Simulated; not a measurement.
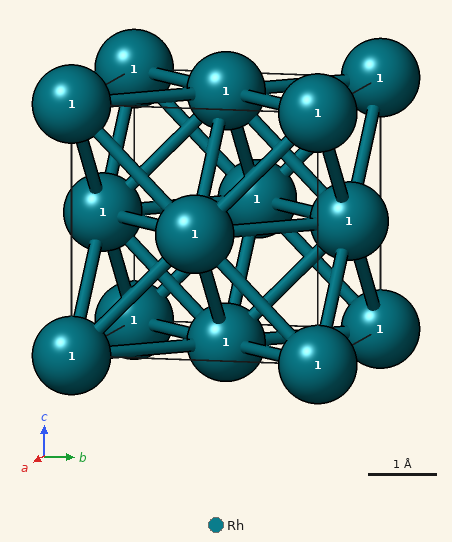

*The structure as given in the input (ball-and-stick view of the cell 4 times as large as that of the calculation, set on its symmetry axes, seen slightly off an axis; atoms are numbered from 1 in the order of the input). An atom can appear more than once, as a periodic image.*

Near neighbours in the periodic cell (some may lie outside the picture): Rh has 12 Rh at 2.65 Å.

**Rh: geometry relaxation**

Rh (Fm-3m, 1 atom in the cell), computed with DFT, LDA, PAW with the program's default frozen-core files, scalar-relativistic, no spin polarisation.

The structure was built on a prototype by a generator; it need not be a known phase. It belongs to a series of runs on one base structure; here: bulk cell relaxed. Figures and captions count atoms from 1; the log counts them from 0 in places.

The program's output
```
Engine: dft, x86_64-unknown-linux-gnu
Pseudopotentials: kind: paw
Pseudopotential: Rh, paw, valence charge 17, recommended cutoff 420 eV (normal), Rh.paw
Functional definition: SPW92
  exchange = slater_x
  correlation = pw_c
Crystal: 1 atoms, lattice volume = 13.226 Å³
Basis set: ecut = 420 eV, 259 PW (Γ)
Bands: 13, of which v1, the nominal top of the filled ones, is band 9 counted from 1 (8 counted from 0)
Symmetry: 48 space group operations
Space group: Fm-3m (ITA 225), of the structure as read, at distance tolerance 2.4e-5 Å
k-points: 256 of 8000
Non-local potential: Rh, projectors of the file, l = 0: 3, l = 1: 2, l = 2: 2, l = 3: 1
PAW form: soft (Blöchl's): semilocal exchange-correlation on the pseudo side does not see the compensation charge
PAW frozen core: Rh, regenerated for the run's functional, and the local potential with it (the file was generated under x = pbe(κ = 0.804, μ = 0.2195149727645171), c = pbe(β = 0.06672455060314922))
PAW one-centre angular grid: Rh, 590 points (default); XC on 64 Gauss nodes
Initial density: superposition of atomic densities (neutral atoms: chi_scale 0, normalization atom), corrected by the library's trained network
Initial wavefunctions: pseudopotential atomic-orbital guess
Functional: x = slater, c = lda
SCF iter   1: F=—  HF=-6278.671516 eV  |F-HF|=—  |Δ(HF+E_count)|=         —  Δρ=1.05e-2  dr2=7.90e-3  ethr=1.77e-3  ⟨swp⟩=4.7  Hψ=18142  notcnv=0
preconditioner: auto → none  [metal: Δε(μ)=0.005 eV  Ē_g=14.373 eV  σ=0.100 eV  W_gap=0.01  n_scr=0 (ndim 8)  ℏωp=30.6 eV  f_vac=0.000  D(μ)=1.19/eV (n_scr^D=14)]
SCF iter   2: F=—  HF=-6278.669464 eV  |F-HF|=—  |Δ(HF+E_count)|=   2.05e-3  Δρ=4.75e-3  dr2=1.05e-3  ethr=4.65e-5  ⟨swp⟩=2.5  Hψ=6753  notcnv=0
SCF iter   3: F=—  HF=-6278.669212 eV  |F-HF|=—  |Δ(HF+E_count)|=   2.52e-4  Δρ=2.41e-3  dr2=1.31e-4  ethr=6.16e-6  ⟨swp⟩=2.6  Hψ=5218  notcnv=0
SCF iter   4: F=—  HF=-6278.669188 eV  |F-HF|=—  |Δ(HF+E_count)|=   2.44e-5  Δρ=1.28e-4  dr2=4.50e-7  ethr=7.70e-7  ⟨swp⟩=2.0  Hψ=3584  notcnv=0
SCF iter   5: F=—  HF=-6278.669189 eV  |F-HF|=—  |Δ(HF+E_count)|=   1.40e-6  Δρ=4.01e-5  dr2=4.34e-8  ethr=2.65e-9  ⟨swp⟩=2.2  Hψ=4451  notcnv=0
SCF iter   6: F=-6278.669189 eV  HF=-6278.669189 eV  |F-HF|=4.60e-10  |Δ(HF+E_count)|=   1.27e-8  Δρ=5.87e-6  dr2=8.43e-10  ethr=2.55e-10  ⟨swp⟩=2.5  Hψ=10656  notcnv=0
SCF 1 converged in 6 iterations: F = -6278.669189 eV  dr2 = 8.43e-10
  greatest PAW one-centre occupation: 1.000 electrons in one spin orbital (limit 2), on the Rh atom at site 0 (counted from 0), in its partial waves of l = 0
relax step   1: F+E_penalty+E_count = -6278.66918939 eV  Δ(F+E_penalty+E_count) = +0.000e0 eV  max|allowed force component| = 0.000e0 eV/Å  Δτ_max = 0.0000 Å  P = +0.282 GPa  Ω = 13.226 Å³  (6 SCF iters, dr2 threshold 1.00e-7 eV, accepted)
Crystal: 1 atoms, lattice volume = 13.247 Å³
Initial density: handed on by an earlier stage of this run
Initial wavefunctions: those handed on with the density
iter 1 solved again at ethr=1.22e-8 eV; its pass at ethr=3.10e-3 eV (dr2=2.07e-6 eV) is discarded
SCF iter   1: F=—  HF=-6278.669182 eV  |F-HF|=—  |Δ(HF+E_count)|=         —  Δρ=1.48e-4  dr2=2.28e-6  ethr=1.22e-8  ⟨swp⟩=2.0  Hψ=21462  notcnv=0
preconditioner: auto → none  [metal: Δε(μ)=0.004 eV  Ē_g=14.382 eV  σ=0.100 eV  W_gap=0.01  n_scr=0 (ndim 8)  ℏωp=30.6 eV  f_vac=0.000  D(μ)=1.20/eV (n_scr^D=14)]
SCF iter   2: F=—  HF=-6278.669181 eV  |F-HF|=—  |Δ(HF+E_count)|=   5.43e-7  Δρ=7.32e-5  dr2=2.77e-7  ethr=1.22e-8  ⟨swp⟩=2.0  Hψ=4511  notcnv=0
SCF iter   3: F=-6278.669181 eV  HF=-6278.669181 eV  |F-HF|=1.11e-9  |Δ(HF+E_count)|=   5.83e-8  Δρ=3.06e-5  dr2=3.80e-8  ethr=5.88e-10  ⟨swp⟩=4.0  Hψ=10618  notcnv=0
SCF 2 converged in 3 iterations: F = -6278.669181 eV  dr2 = 3.80e-8
relax step   2: F+E_penalty+E_count = -6278.66918099 eV  Δ(F+E_penalty+E_count) = +8.405e-6 eV  max|allowed force component| = 0.000e0 eV/Å  Δτ_max = 0.0000 Å  P = -0.212 GPa  Ω = 13.247 Å³  energy of the carried Pulay correction = -1.289e-5 eV  (3 SCF iters, dr2 threshold 1.00e-7 eV, accepted)
Crystal: 1 atoms, lattice volume = 13.238 Å³
iter 1 solved again at ethr=1.62e-9 eV; its pass at ethr=3.10e-3 eV (dr2=2.75e-7 eV) is discarded
SCF iter   1: F=—  HF=-6278.669192 eV  |F-HF|=—  |Δ(HF+E_count)|=         —  Δρ=4.92e-5  dr2=3.05e-7  ethr=1.62e-9  ⟨swp⟩=2.0  Hψ=21462  notcnv=0
preconditioner: auto → none  [metal: Δε(μ)=0.004 eV  Ē_g=14.389 eV  σ=0.100 eV  W_gap=0.01  n_scr=0 (ndim 8)  ℏωp=30.6 eV  f_vac=0.000  D(μ)=1.20/eV (n_scr^D=14)]
SCF iter   2: F=-6278.669192 eV  HF=-6278.669192 eV  |F-HF|=2.47e-8  |Δ(HF+E_count)|=   8.52e-8  Δρ=1.98e-5  dr2=3.03e-8  ethr=5.88e-10  ⟨swp⟩=2.8  Hψ=11886  notcnv=0
SCF 3 converged in 2 iterations: F = -6278.669192 eV  dr2 = 3.03e-8
relax step   3: F+E_penalty+E_count = -6278.66919237 eV  Δ(F+E_penalty+E_count) = -1.138e-5 eV  max|allowed force component| = 0.000e0 eV/Å  Δτ_max = 0.0000 Å  P = -0.001 GPa  Ω = 13.238 Å³  energy of the carried Pulay correction = -7.359e-6 eV  (2 SCF iters, dr2 threshold 1.00e-7 eV, accepted)
Initial wavefunctions: pseudopotential atomic-orbital guess (no wavefunctions were taken with the density)
iter 1 solved again at ethr=1.16e-8 eV; its pass at ethr=3.10e-3 eV (dr2=1.97e-6 eV) is discarded
SCF iter   1: F=—  HF=-6278.669197 eV  |F-HF|=—  |Δ(HF+E_count)|=         —  Δρ=2.00e-5  dr2=3.06e-8  ethr=1.16e-8  ⟨swp⟩=3.1  Hψ=27827  notcnv=0
SCF iter   2: F=—  HF=-6278.669196 eV  |F-HF|=—  |Δ(HF+E_count)|=   7.06e-9  Δρ=5.58e-6  dr2=3.66e-9  ethr=1.80e-10  ⟨swp⟩=2.1  Hψ=5251  notcnv=0
SCF iter   3: F=—  HF=-6278.669196 eV  |F-HF|=—  |Δ(HF+E_count)|=   1.01e-9  Δρ=2.42e-6  dr2=2.35e-10  ethr=2.15e-11  ⟨swp⟩=2.2  Hψ=4503  notcnv=0
SCF iter   4: F=-6278.669196 eV  HF=-6278.669196 eV  |F-HF|=3.64e-12  |Δ(HF+E_count)|=  5.28e-11  Δρ=2.03e-7  dr2=1.43e-12  ethr=1.00e-12  ⟨swp⟩=3.8  Hψ=14580  notcnv=0
SCF 4 converged in 4 iterations: F = -6278.669196 eV  dr2 = 1.43e-12
relax step   4: F+E_penalty+E_count = -6278.66919649 eV  Δ(F+E_penalty+E_count) = -4.124e-6 eV  max|allowed force component| = 0.000e0 eV/Å  Δτ_max = 0.0000 Å  P = +0.000 GPa  Ω = 13.238 Å³  stress off target by 4.80e-4 GPa  SCF on the basis re-selected at this cell (its energy is not comparable with the rows above)  (4 SCF iters)
```

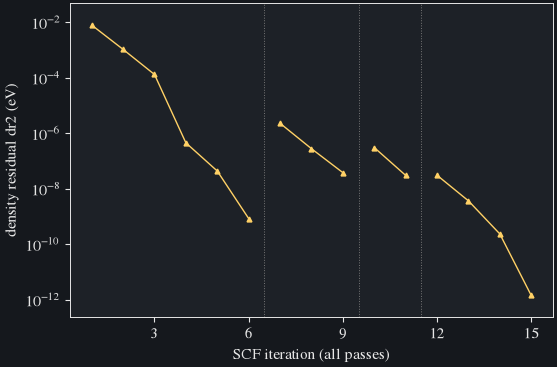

*Convergence of the self-consistent field: density residual dr2 against the SCF iteration. The dotted lines part the SCF passes of the relaxation: geometry steps, rejected trials and re-solves on a re-selected basis.*

The passes take 6, 3, 2 and 4 iterations.

```
basis re-selected at this cell: Δ(F+E_penalty+E_count) = -4.124e-6 eV, ΔP = +0.002 GPa vs the last step (what re-selecting the basis moved, of the pressure what is left beyond the Pulay correction that the steps carried, after the strain that the cell walked since its last selection, with what the two solves' SCF thresholds leave and, on support functions, any second-order correction that the steps lacked; it is no measure of the basis error at this ecutwfc). This SCF's stress stands 4.80e-4 GPa from its target on what of the cell is left free (relax.cell.stress_tol is 5.00e-2 GPa) and its largest allowed force component is 0.00e0 eV/Å (relax.f_tol is 5.00e-3 eV/Å): within both
SCF converged after 4 iterations
Free energy (F): -6278.669196 eV
Harris-Foulkes:  -6278.669196 eV  (|F-HF|=3.64e-12)
Internal energy: -6278.628716 eV  (E = F + TS)
E sigma→0 (E₀):  -6278.648956 eV
Entropy (-TS):   -0.040480 eV (-40.480 meV/atom)
Fermi energy:    23.173848 eV
--- Per-component energies (eV) ---
  E_band       = -73.665372
  E_kinetic    = 574.751458
  E_local      = -1521.653158  (includes V_loc(G=0)·N_el)
  E_nonlocal   = 360.230718
  E_hartree    = 532.992824
  E_xc         = -221.215964
  E_vxc        = -278.946840  (∫ρ·V_xc dr)
  E_paw        = -3463.848540  (= ΣΔE_a)
  E_vpaw       = -274.033915  (= ΣTr[D̂ρ^β])
  E_aug_tail   = 0.000724  (compensation charges beyond the density's cutoff)
  E_ewald      = -2540.509260
  E_core_change = 0.622482  (= ΣΔE_core)
  E_smearing   = -0.040480  (= −TS)
  E_closure    = -0.000000  (closes the sum)
  Σ components = -6278.669196   (vs F -6278.669196, Δ=0.00e0)
--- Forces (eV/Å), atoms counted from 1 ---
  atom   1  Rh    -0.00000000    -0.00000000    -0.00000000
  max |Σ_I F_I| component: 1.38e-30 eV/Å
--- Stress (GPa, compression-positive) ---
        0.000480      -0.000000      -0.000000
       -0.000000       0.000480      -0.000000
       -0.000000      -0.000000       0.000480
  P = ⅓ Tr σ = 0.0005 GPa (0.005 kbar)
--- Relaxed structure (3 steps of the walk, 3 accepted, 1 SCFs on fresh bases) ---
  F+E_penalty+E_count = -6278.66919649 eV   max|allowed force component| = 0.000e0 eV/Å   (the final SCF, on the basis selected at the relaxed cell)
  cell:  # Å, volume = 13.2378 Å³
    - [4.842096216026073e-34, 1.8775657067522604, 1.8775657067522604]
    - [1.8775657067522604, 4.014098260680539e-34, 1.8775657067522604]
    - [1.8775657067522604, 1.8775657067522604, 3.3119918213821335e-34]
  atoms:
    - { symbol: Rh, position: [0.0, 0.0, 0.0] }
```

Trajectory as extended XYZ (Å, eV, eV/Å), 4 frames, from step=1 to step=4
```
1
Lattice="0.0000 1.8770 1.8770 1.8770 0.0000 1.8770 1.8770 1.8770 0.0000" Properties=species:S:1:pos:R:3:forces:R:3 step=1 energy=-6278.66919 pressure_GPa=0.28
Rh    0.0000    0.0000    0.0000    0.0000   0.0000   0.0000
1
Lattice="0.0000 1.8780 1.8780 1.8780 0.0000 1.8780 1.8780 1.8780 0.0000" Properties=species:S:1:pos:R:3:forces:R:3 step=2 energy=-6278.66918 pressure_GPa=-0.21
Rh    0.0000    0.0000    0.0000    0.0000   0.0000   0.0000
1
Lattice="0.0000 1.8776 1.8776 1.8776 0.0000 1.8776 1.8776 1.8776 0.0000" Properties=species:S:1:pos:R:3:forces:R:3 step=3 energy=-6278.66919 pressure_GPa=-0.00
Rh    0.0000    0.0000    0.0000    0.0000   0.0000   0.0000
1
Lattice="0.0000 1.8776 1.8776 1.8776 0.0000 1.8776 1.8776 1.8776 0.0000" Properties=species:S:1:pos:R:3:forces:R:3 step=4 energy=-6278.66920 pressure_GPa=0.00
Rh    0.0000    0.0000    0.0000    0.0000   0.0000   0.0000
```

The run was set up as follows.

Input file
```yaml
crystal:
  lattice:
    - [0.0, 1.8770082187, 1.8770082187]
    - [1.8770082187, 0.0, 1.8770082187]
    - [1.8770082187, 1.8770082187, 0.0]
  atoms:
    - { symbol: Rh, position: [0.0, 0.0, 0.0] }
kpoints:
  mp_grid: { grid: [20, 20, 20] }
scf:
  occupations: { method: fermi_dirac, width: 0.1 }
hamiltonian:
  xc: lda
  pseudopotentials: { kind: paw }
output:
  forces: true
  stress: true
relax:
  f_tol: 0.005
  max_steps: 40
  cell: {}
```

Launched with:
```bash
dft run input.yaml --threads 1 --pin off --max-ram 3584MiB --backend cpu --events-out ev --progress --plain --runs-dir out
```

Key numbers

```csv
quantity,value
outcome,converged
space group (tolerance 0.01 Å),Fm-3m (225)
electrons treated,17
free energy,−6278.6692 eV
Fermi energy,23.174 eV
pressure,0.00 GPa
final volume,13.24 Å³
largest force (length of the vector) at the end,under 0.001 eV/Å
final cell,"a = 2.655 Å, b = 2.655 Å, c = 2.655 Å, α = 60.00°, β = 60.00°, γ = 60.00°"
hardware,"1 thread of Intel Xeon @ 2.90GHz (Ice Lake), 192 GiB of memory available, shared host"
wall time,6.2 s
peak memory,0.38 GiB
```
